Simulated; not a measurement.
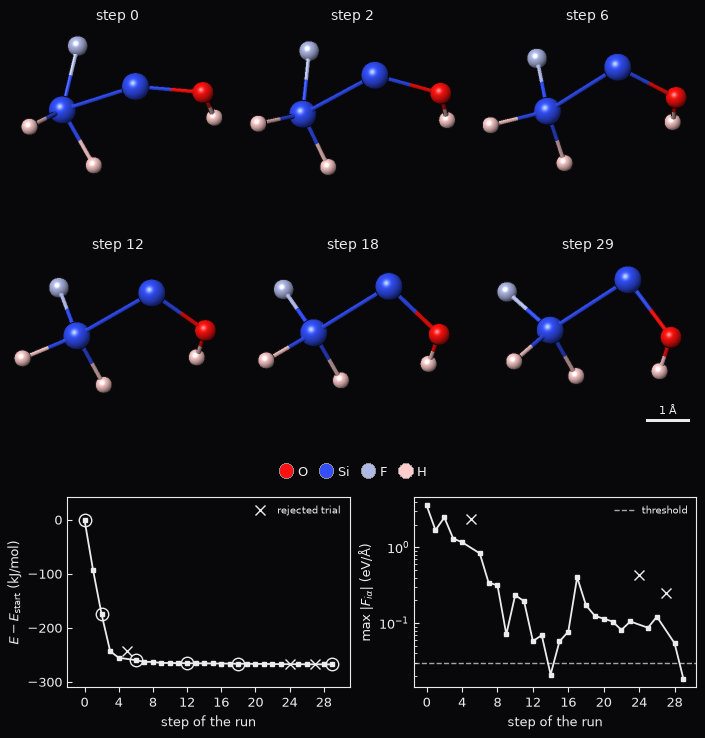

Frames of a relaxation of Si$_{2}$H$_{3}$OF, marked on the history of the run. Style: ball-and-stick. Shown at a tilt.

Computed with RKS PBE-D4/def2-SVP. Settings: force threshold 0.03 eV/Å; at most 250 steps.

**Describe the path.**

The atom that moves furthest after the best rigid fit is the F atom (1.04 Å). Largest moves by element: F 1.04 Å, Si 1.00 Å, H 0.91 Å, O 0.41 Å. Near-neighbour distances that change, for instance: Si–Si 2.249 → 2.464 Å, O–Si 1.622 → 1.695 Å, F–Si 1.710 → 1.650 Å, H–O 0.961 → 0.979 Å. Bond angles that change, for instance: O–Si–Si 129.0° → 92.5°, Si–Si–F 82.7° → 117.3°, F–Si–H 133.3° → 107.6°. Among other motions, groups turn about Si–Si by about 65°, O–Si by about 25°. The energy falls by 267.3 kJ/mol in 26 accepted moves (29 points after the start). The largest force component goes from 3.6 to 0.018 eV/Å. The line search rejected the trial steps at points 5, 24, 27 of the run, counted from 0. The forces were under the threshold at step 14 (counted from 0), but the run went on from there. Cost: 33 s on 2 threads of Arm Neoverse V2, on a shared host. From step 0 to 2: a Si atom moves most (0.39 Å), energy −174.8 kJ/mol. From step 2 to 6: a Si atom moves most (0.32 Å), energy −84.8 kJ/mol. From step 6 to 12: an H atom moves most (0.29 Å), energy −5.65 kJ/mol. From step 12 to 18: F and H atoms move most (0.23 Å), energy −1.07 kJ/mol. From step 18 to 29: H atoms move most (0.32 Å), energy −1.06 kJ/mol.

| step | E − E(0), kJ/mol | largest force component, eV/Å | note |
| --- | --- | --- | --- |
| 0 | 0.00 | 3.5819 |  |
| 1 | -92.98 | 1.6896 |  |
| 2 | -174.79 | 2.4883 |  |
| 3 | -242.94 | 1.3078 |  |
| 4 | -255.17 | 1.1717 |  |
| 5 | -242.08 | 2.3784 | rejected |
| 6 | -259.55 | 0.8349 |  |
| 7 | -262.48 | 0.3418 |  |
| 8 | -263.00 | 0.3166 |  |
| 9 | -264.68 | 0.0711 |  |
| 10 | -264.82 | 0.2342 |  |
| 11 | -265.03 | 0.1951 |  |
| 12 | -265.20 | 0.0580 |  |
| 13 | -265.43 | 0.0693 |  |
| 14 | -265.52 | 0.0210 |  |
| 15 | -265.71 | 0.0573 |  |
| 16 | -265.80 | 0.0775 |  |
| 17 | -265.96 | 0.4031 |  |
| 18 | -266.26 | 0.1719 |  |
| 19 | -266.29 | 0.1250 |  |
| 20 | -266.48 | 0.1145 |  |
| 21 | -266.54 | 0.1052 |  |
| 22 | -266.73 | 0.0813 |  |
| 23 | -266.94 | 0.1054 |  |
| 24 | -266.59 | 0.4348 | rejected |
| 25 | -267.00 | 0.0870 |  |
| 26 | -267.14 | 0.1219 |  |
| 27 | -266.71 | 0.2522 | rejected |
| 28 | -267.29 | 0.0544 |  |
| 29 | -267.33 | 0.0184 |  |
